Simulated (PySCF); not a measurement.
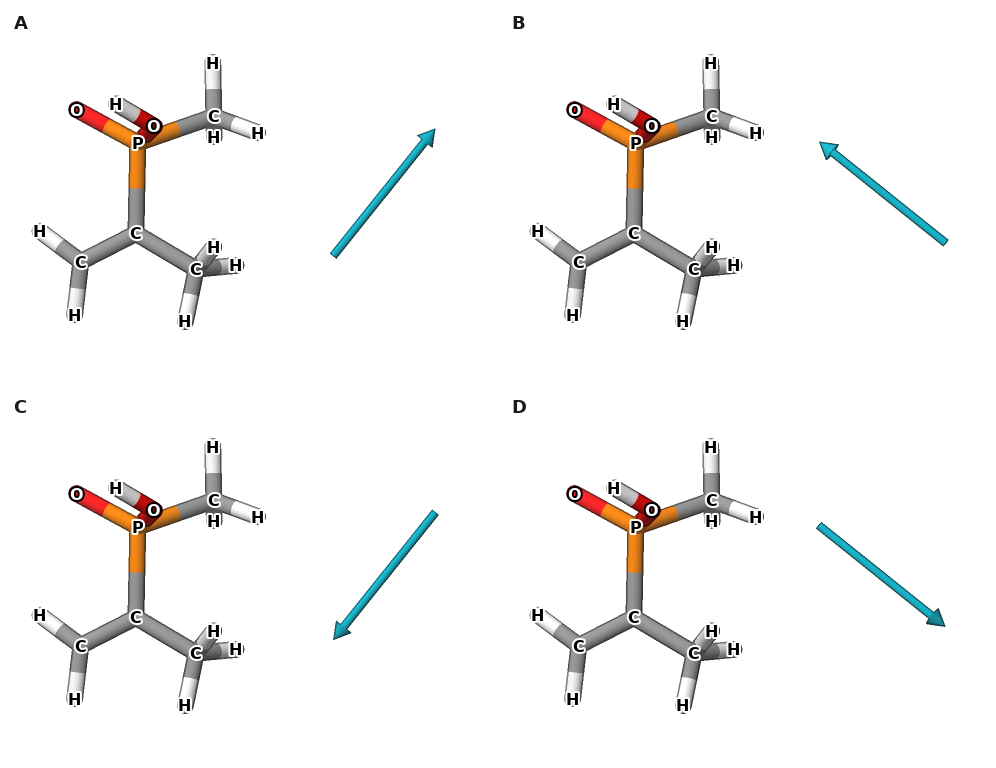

The same molecule four times, each with an arrow. The computed structure is the end point of a GFN2-xTB optimisation. No frequency run is at hand to confirm it as a minimum. Level of theory: CAM-B3LYP/def2-SVPD, gas phase (PySCF 2.14.0).

Which arrow points along the dipole moment, from the negative to the positive end?

Answer. D. The dipole moment is 3.13 D.

The geometry is semi-empirical. Around P such bond lengths and angles can be off by a tenth of an ångström or more and by several degrees, and values that hang on the shape move with them.

Cost: the TDDFT CAM-B3LYP/def2-SVPD run behind this (16 atoms in its input) took 2.2 min (wall time) on one thread (processor not recorded).
